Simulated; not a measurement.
**C3H4ClF: vertical spin-state energies**

Which spin state of C3H4ClF lies lowest at this geometry? Wanted for C3H4ClF: vertical spin-state energies. SMILES: CC(Cl)=CF.

All numbers are computed with the Python package of the program. Level of theory: PBE/6-31G*.

**1. The structure**

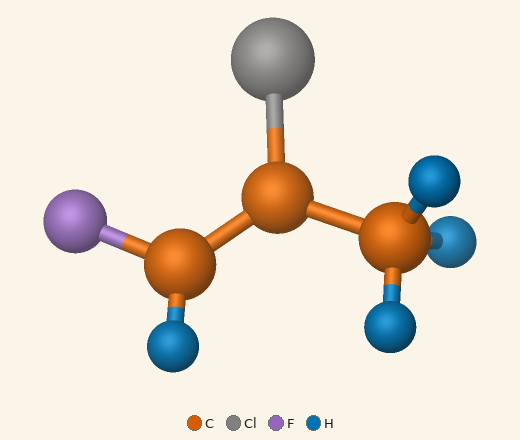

The structure that the script starts from, seen from a chosen angle (carbon orange, chlorine grey, fluorine purple, hydrogen blue).

Input file c3h4clf.xyz:

```xyz
9

C    -0.25710   -1.08010   -0.39260
C     0.35870    0.09630    0.27360
Cl    1.86810   -0.22200    1.10100
C    -0.19270    1.35400    0.21700
F     0.41930    2.38340    0.86280
H    -0.49740   -1.87550    0.32030
H     0.42250   -1.47000   -1.14890
H    -1.17960   -0.78080   -0.92430
H    -1.06800    1.65230   -0.24000
```

**2. Script**

The input, c3h4clf_spin.py:

```python
"""Vertical spin-state energies of C3H4ClF."""

import dft as az

molecule = az.Crystal.molecule_from_extxyz("c3h4clf.xyz")

job = molecule.calculation().basis(gaussian="6-31G*").functional("pbe")
found = {}
for unpaired in [0, 2]:
    rep = job.spin("collinear", total=unpaired).run(threads=1, pin="off").report
    s = unpaired / 2
    found[unpaired] = rep["free_energy_ev"]
    print(f"2S+1 = {unpaired + 1}: E = {found[unpaired]:.5f} eV, <S^2> = {abs(rep['mean_field']['state']['spin_squared']):.3f} (pure state {s * (s + 1):.2f})")
lowest = min(found, key=found.get)
for unpaired, e in found.items():
    print(f"multiplicity {unpaired + 1}: {96.485332 * (e - found[lowest]):.1f} kJ/mol above the lowest")
```

**3. The calls as engine input**

The engine receives this input (first run):

```yaml
crystal:
  periodic: [false, false, false]
  atoms:
    - { symbol: C, position_ang: [-0.2571, -1.0801, -0.3926] }
    - { symbol: C, position_ang: [0.3587, 0.0963, 0.2736] }
    - { symbol: Cl, position_ang: [1.8681, -0.222, 1.101] }
    - { symbol: C, position_ang: [-0.1927, 1.354, 0.217] }
    - { symbol: F, position_ang: [0.4193, 2.3834, 0.8628] }
    - { symbol: H, position_ang: [-0.4974, -1.8755, 0.3203] }
    - { symbol: H, position_ang: [0.4225, -1.47, -1.1489] }
    - { symbol: H, position_ang: [-1.1796, -0.7808, -0.9243] }
    - { symbol: H, position_ang: [-1.068, 1.6523, -0.24] }
basis:
  gaussian:
    orbitals: "6-31G*"
hamiltonian:
  xc: pbe
magnetization:
  spin_polarized: true
  initial_magnetization: 0.0
```

**4. Running it**

Launch:

```sh
$ python c3h4clf_spin.py
```

The program printed:

```text
2S+1 = 1: E = -18402.37227 eV, <S^2> = 0.000 (pure state 0.00)
2S+1 = 3: E = -18398.47686 eV, <S^2> = 2.005 (pure state 2.00)
multiplicity 1: 0.0 kJ/mol above the lowest
multiplicity 3: 375.8 kJ/mol above the lowest
```

Wall time 9.6 s (1 thread of Arm Neoverse V1, shared host); peak memory 0.2 GiB.

**5. What changed from run to run**

The engine's inputs for the other runs:

Run 2, against run 1:

```diff
@@ -20 +20 @@
-  initial_magnetization: 0.0
+  initial_magnetization: 2.0
```

**6. The runs side by side**

The 2 runs, in the order started:

| run | 2S+1 | energy from run 1 (eV) | <S²> | SCF cycles | CPU time (s) |
| --- | --- | --- | --- | --- | --- |
| 1 | 1 | 0.0000 | 0.00 | 18 | 4.1 |
| 2 | 3 | 3.8954 | 2.01 | 25 | 5 |

**7. Outcome**

```
        quantity             value
   runs compared                 2
          lowest  run 1 (2S+1 = 1)
next above it by          3.895 eV
```

**Reading.** In order: multiplicity 1 (+0.00 eV) and multiplicity 3 (+3.90 eV), all at the one geometry. The geometry is a force-field or estimated start, not a minimum of this method, and the basis set is short of its limit. All parts are taken at fixed geometry, without zero-point energy.
